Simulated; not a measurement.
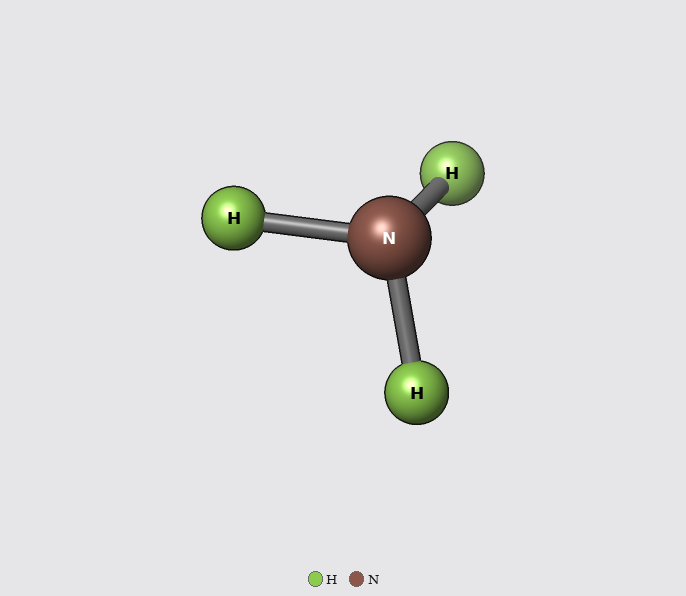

A ball-and-stick model of a molecule. Every bond is drawn as one stick, whatever its order.

The geometry was computed by an optimisation with PBE0-D4/def2-TZVP.

Description:

Formula NH3. This geometry has C3v symmetry. Coordination: 1 N trigonal pyramidal.

The parts below concern this one geometry. Atoms keep their numbers from picture to picture.

**Electronic properties**

Properties computed with RKS PBE0-D4/def2-TZVPP.

Question: What is the HOMO energy (Kohn–Sham orbital)?

Answer: −7.58 eV.

Question: Give the LUMO energy (Kohn–Sham orbital) at this level.

Answer: 1.03 eV.

**Vibrations**

Harmonic vibrations computed with RKS PBE0-D4/def2-TZVP at a stationary point of the same level.

Question: How many vibrational modes are there, and where do they lie?

Answer: 6 modes: 1031, 1670, 1670, 3502, 3631, 3631 cm⁻¹.

**Charges**

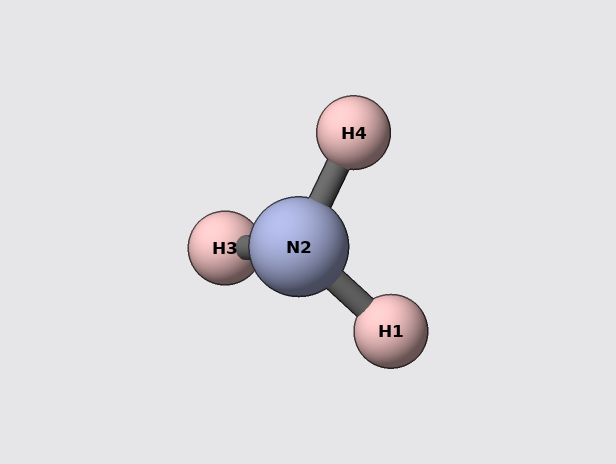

The questions are on Mulliken charges. Level of theory: RKS PBE0-D4/def2-TZVP.

List the Mulliken charges.

```
atom  value (e)
  H1       0.23
  N2      −0.70
  H3       0.23
  H4       0.23
```

Mulliken values depend strongly on the basis set and can even reverse the polarity of a bond.

Wall times with 4 atoms in the input: PBE0-D4/def2-TZVPP, 0.61 s; PBE0-D4/def2-TZVP relaxation, 2.5 s; PBE0-D4/def2-TZVP vibrational analysis, 9 s. They ran on 4 threads of Intel Xeon at 2.5 GHz. Launch command: `dft run in.yaml --threads 4 --pin off --events-out ev --progress --plain --max-ram 9574MiB`. This isn't a like-for-like benchmark. The hosts were shared, so the times are rough. The program was a development build.
